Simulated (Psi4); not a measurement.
**MP2/def2-TZVP run of GeH4 (germane)**

Aim: the vertical singlet–triplet gap of GeH4 (germane) at MP2/def2-TZVP, from 2 runs. 

Program for the calculation: Psi4 1.11.

4 further runs of the same task are left out: 4 that didn't finish.

## (1) Starting point

GeH4 has 5 atoms, charge 0, and is taken as a singlet. SMILES: `[GeH4]`. Geometry: relaxed at PBE0-D4/def2-TZVP.

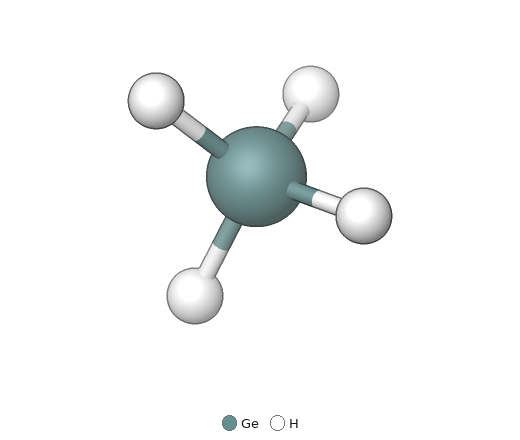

The structure, seen from a chosen angle (germanium teal, hydrogen white).

## (2) The energy at MP2/def2-TZVP

geh4.xyz

```xyz
5
GeH4
Ge     0.000100     0.000100     0.000000
H      1.148100    -0.756300     0.680600
H     -1.238800    -0.030000     0.904200
H     -0.329200    -0.669100    -1.340600
H      0.419800     1.455400    -0.244100
```

run.py

```python
import psi4

psi4.set_memory(1600000000)
psi4.set_num_threads(1)
psi4.core.set_output_file('geh4.out', False)

with open('geh4.xyz') as f:
    atoms = ''.join(f.readlines()[2:])
molecule = psi4.geometry('0 1\n' + atoms + 'symmetry c1')

psi4.set_options({
    'basis': 'def2-TZVP',
    'puream': True,
    'e_convergence': 1e-09,
    'd_convergence': 1e-08,
    'scf_type': 'pk',
    'num_frozen_docc': 9,
    'mp2_type': 'conv',
})

E, wfn = psi4.energy('mp2', return_wfn=True)
print('E =', round(E, 9))
```

The run is started by

```sh
$ python run.py
```

geh4.out:

```text
[...]
  Running in c1 symmetry.
[...]
  Nuclear repulsion =   45.420424199804401
[...]
  Multiplicity = 1
[...]
  Nalpha       = 18
  Nbeta        = 18
[...]
    Number of basis functions: 72
[...]
   @RHF iter   1: -2076.29544601943599   -2.61463e+00   3.86456e-02 ADIIS/DIIS
[...]
   @RHF iter   9: -2077.67820116309031   -2.36469e-11   7.00148e-09 DIIS
[...]
    Orbital Energies [Eh]
    ---------------------
    Doubly Occupied:
       1A   -405.226008     2A    -52.135156     3A    -46.222628
       4A    -46.222628     5A    -46.222627     6A     -7.179440
       7A     -5.155070     8A     -5.155070     9A     -5.155069
      10A     -1.629346    11A     -1.629344    12A     -1.629342
      13A     -1.625656    14A     -1.625655    15A     -0.738083
      16A     -0.473240    17A     -0.473212    18A     -0.473199
[...]
  @RHF Final Energy: -2077.67820116309031
   => Energetics <=
    Nuclear Repulsion Energy =             45.4204241998044012
    One-Electron Energy =               -2988.2557002576809282
    Two-Electron Energy =                 865.1570748947863194
    Total Energy =                      -2077.6782011630903071
[...]
 Multipole Moments:
 ------------------------------------------------------------------------------------
     Multipole            Electronic (a.u.)      Nuclear  (a.u.)        Total (a.u.)
 ------------------------------------------------------------------------------------
 L = 1.  Multiply by 2.5417464519 to convert [e a0] to [Debye]
 Dipole X            :          0.0007289           -0.0005051            0.0002238
 Dipole Y            :          0.0005599           -0.0004041            0.0001558
 Dipole Z            :         -0.0001292            0.0001010           -0.0000282
 Magnitude           :                                                    0.0002741
[...]
	SCS-MP2 Total Energy (a.u.)        : -2077.93934330386401
	SOS-MP2 Total Energy (a.u.)        : -2077.91721024925664
	SCSN-MP2 Total Energy (a.u.)       : -2077.79506369141473
[...]
	SOS-PI-MP2 Total Energy (a.u.)     : -2077.95704509695088
[...]
	MP2 Total Energy (a.u.)            : -2077.94377456538314
[...]
```

Standard output:

```text
E = -2077.943774565
```

Wall time 5.4 s (1 thread of AMD EPYC 7R43 (Zen 3), shared host); peak memory 0.3 GiB.

## (3) The triplet

calc.inp

```
memory 1600 mb

molecule molecule1 {
  0 3
  Ge     0.000100     0.000100     0.000000
  H      1.148100    -0.756300     0.680600
  H     -1.238800    -0.030000     0.904200
  H     -0.329200    -0.669100    -1.340600
  H      0.419800     1.455400    -0.244100
  units angstrom
  symmetry c1
}

set basis def2-TZVP
set reference uhf
set puream true
set e_convergence 1e-09
set d_convergence 1e-08
set scf_type pk
set num_frozen_docc 9
set mp2_type conv
set maxiter 200

energy_value = energy('mp2')
print_variables()
```

The run is started by

```sh
$ psi4 -i calc.inp -o calc.out -n 1
```

calc.out:

```text
[...]
  Running in c1 symmetry.
[...]
  Nuclear repulsion =   45.420424199804401
[...]
  Multiplicity = 3
[...]
  Nalpha       = 19
  Nbeta        = 17
[...]
    Number of basis functions: 72
[...]
   @UHF iter   1: -2076.05710394171592   -2.37629e+00   3.79688e-02 DIIS/ADIIS
[...]
   @UHF iter  22: -2077.37249565952015   -1.09139e-11   7.96416e-09 DIIS
[...]
   @S^2 Observed:                2.005650160E+00
[...]
    Orbital Energies [Eh]
    ---------------------
    Alpha Occupied:
       1A   -405.250480     2A    -52.161524     3A    -46.251571
       4A    -46.246514     5A    -46.246513     6A     -7.209345
       7A     -5.191726     8A     -5.178277     9A     -5.178275
      10A     -1.666069    11A     -1.655676    12A     -1.655674
      13A     -1.648048    14A     -1.648044    15A     -0.841305
      16A     -0.627187    17A     -0.495784    18A     -0.495767
      19A     -0.140180
    Alpha Virtual:
      20A      0.130836    21A      0.130858    22A      0.136252
      23A      0.241641    24A      0.264644    25A      0.264656
[...]
  @UHF Final Energy: -2077.37249565952015
   => Energetics <=
    Nuclear Repulsion Energy =             45.4204241998044012
    One-Electron Energy =               -2987.0142492771192337
    Two-Electron Energy =                 864.2213294177945500
    Total Energy =                      -2077.3724956595201547
  UHF NO Occupations:
  HONO-2 :   17  A 1.9977810
  HONO-1 :   18  A 1.0000000
[...]
 Multipole Moments:
 ------------------------------------------------------------------------------------
     Multipole            Electronic (a.u.)      Nuclear  (a.u.)        Total (a.u.)
 ------------------------------------------------------------------------------------
 L = 1.  Multiply by 2.5417464519 to convert [e a0] to [Debye]
 Dipole X            :         -0.2924386           -0.0005051           -0.2929437
 Dipole Y            :         -0.0071906           -0.0004041           -0.0075947
 Dipole Z            :          0.2137043            0.0001010            0.2138053
 Magnitude           :                                                    0.3627484
[...]
	SCS-MP2 Total Energy (a.u.)        : -2077.61967193085729
	SOS-MP2 Total Energy (a.u.)        : -2077.59547298444068
	SCSN-MP2 Total Energy (a.u.)       : -2077.50026609660199
[...]
	SOS-PI-MP2 Total Energy (a.u.)     : -2077.63263587192750
[...]
	MP2 Total Energy (a.u.)            : -2077.63090693620506
[...]
```

Run time: 6 s. Hardware: 1 thread of AMD EPYC 7R43 (Zen 3), shared host; peak memory 0.31 GiB.

## (4) Summary of results

At MP2/def2-TZVP, 9 core orbitals frozen:

| quantity | value |
| --- | --- |
| singlet: total energy | -2077.94377 Eh |
| singlet: HOMO energy (Hartree–Fock orbitals) | -12.88 eV |
| singlet: LUMO energy (Hartree–Fock orbitals) | 4.09 eV |
| singlet: HOMO–LUMO gap (Hartree–Fock orbitals) | 16.97 eV |
| singlet: correlation energy (9 core orbitals frozen) | -265.6 mEh |
| triplet: total energy | -2077.63091 Eh |
| triplet: HOMO energy (Hartree–Fock orbitals) (highest over α and β) | -3.81 eV |
| triplet: LUMO energy (Hartree–Fock orbitals) (lowest over α and β) | -2.79 eV |
| triplet: correlation energy (9 core orbitals frozen) | -258.4 mEh |
| triplet: ⟨S²⟩ of the reference determinant | 2.006 |
| vertical energy of the triplet above the singlet | 8.514 eV |

What this shows: At this shape the triplet lies 8.51 eV (821 kJ/mol) above the singlet.
